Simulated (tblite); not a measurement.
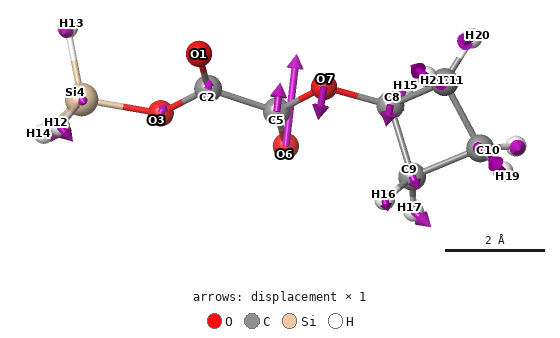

This is a relaxation of C₆H₁₀O₄Si. The starting structure is drawn; purple arrows show the displacements, at their true length. The two geometries are superimposed by the best rigid fit.

Style: ball-and-stick. Shown at a tilt.

Level of theory: GFN2-xTB geometry optimisation, gas phase (tblite). 

> Atoms of which element are displaced furthest, and by how much?

Oxygen: up to 1.88 Å, against 0.67 Å for hydrogen.

> Describe the change and its energy.

The energy falls by 8.62 kcal/mol in 195 geometry steps. The largest move after the best rigid fit is that of an O atom, 1.88 Å. Largest moves by element: O 1.88 Å, H 0.67 Å, C 0.60 Å, Si 0.17 Å. Near-neighbour distances that change, for instance: C–O 1.349 → 1.308 Å, O–Si 1.636 → 1.675 Å, H–Si 1.495 → 1.458 Å, C–O 1.230 → 1.200 Å. Among the angles between lasting bonds that change: O–Si–H 109.8° → 97.3°, H–Si–H 108.7° → 115.1°, H–Si–H 108.4° → 114.2°. Groups turn about C–O by about 85°, C–C by about 65°.

Time and hardware: the GFN2-xTB geometry optimisation behind this (21 atoms in its input) took 1.4 s on one thread of Arm Neoverse V2, with a peak memory of 0.24 GiB. The host was shared with other jobs.
